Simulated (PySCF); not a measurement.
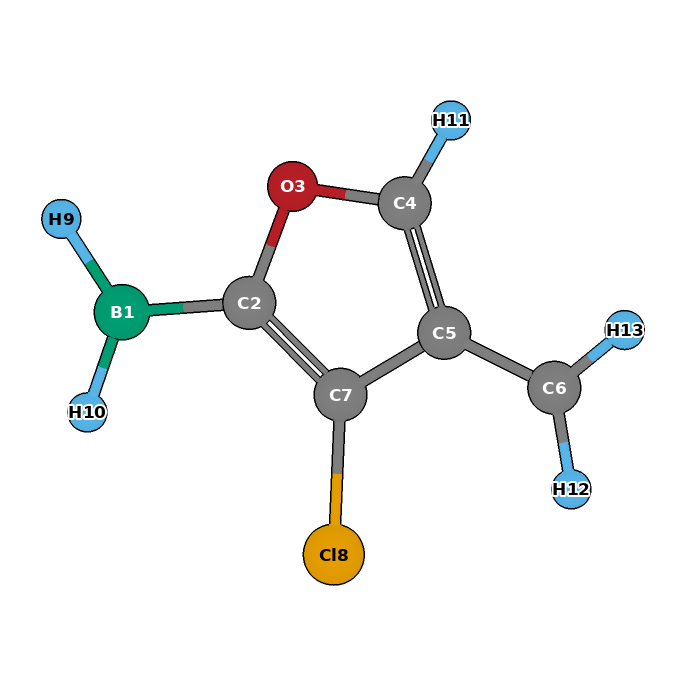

State: neutral, doublet. The computed structure is the end point of a GFN2-xTB optimisation. No frequency run is at hand to confirm it as a minimum. Computed with UKS B3LYP, pcH-1 on B C Cl H O, non-relativistic (PySCF 2.14.0). Fermi-contact and spin-dipolar terms alone, no spin-orbit part.

### Which nucleus has the largest dipolar (anisotropic) hyperfine coupling?

13C at C6: principal values −62.2, −61.1, 123.2 MHz.

List the isotropic and dipolar parts for the nuclei with the largest dipolar parts, one of each equivalent set.

```
atom  isotope  a_iso (MHz)   dipolar part (MHz)
  C6      13C         63.1  −62.2, −61.1, 123.2
  C4      13C         34.3   −31.4, −30.1, 61.5
 H12       1H        −50.2    −29.5, −0.6, 30.1
 H13       1H        −48.8    −28.4, −1.0, 29.4
  C7      13C         17.6   −11.8, −10.7, 22.5
  C5      13C        −45.3     −19.1, 6.3, 12.7
  O3      17O         −5.2      −18.1, 8.6, 9.5
 H11       1H        −25.9    −12.9, −1.9, 14.8
```

The geometry is semi-empirical. Around B such bond lengths and angles can be off by a tenth of an ångström or more and by several degrees, and values that hang on the shape move with them.

Time and hardware: the PySCF run behind this (13 atoms in its input) needed 77 s of wall time on one thread of Arm Neoverse V1, with a peak memory of 1 GiB. The host was shared, so the time is rough.
